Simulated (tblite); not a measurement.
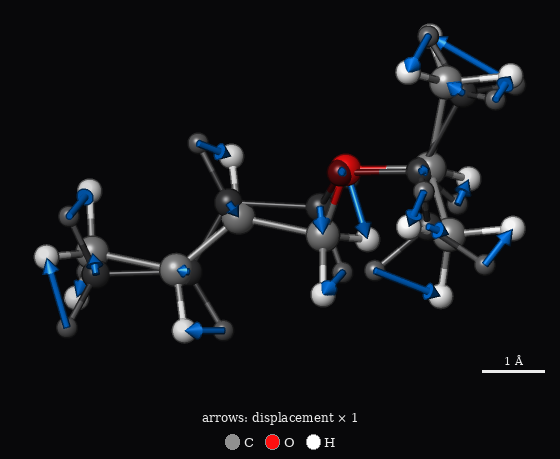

This is a relaxation of C7H14O. The starting structure is drawn faded, the final one solid; blue arrows show the displacements, at their true length. The two geometries are superimposed by the best rigid fit.

Style: ball-and-stick. Shown from a free direction.

Theory: GFN2-xTB geometry optimisation, gas phase (tblite). 

> Atoms of which element are displaced furthest, and by how much?

Hydrogen: up to 1.60 Å, against 0.51 Å for carbon.

> What did the optimiser do to the structure, and how much energy did it gain?

An H atom moves most after the best rigid fit: 1.60 Å. By element the largest moves are H 1.60 Å, C 0.51 Å, O 0.14 Å. Some distances before and after: C–O 1.357 → 1.416 Å, C–C 1.468 → 1.526 Å, C–H 1.126 → 1.086 Å, C–H 1.135 → 1.105 Å. Among the angles between lasting bonds that change: O–C–C 120.6° → 106.5°, C–C–H 120.1° → 109.5°, C–C–C 117.8° → 124.6°. Groups turn about C–C by about 55°, C–O by about 45°, C–C by about 35°. After 168 geometry steps the energy has fallen by 0.987 eV. The run took 2 s on 1 thread of Arm Neoverse N1, on a shared host.
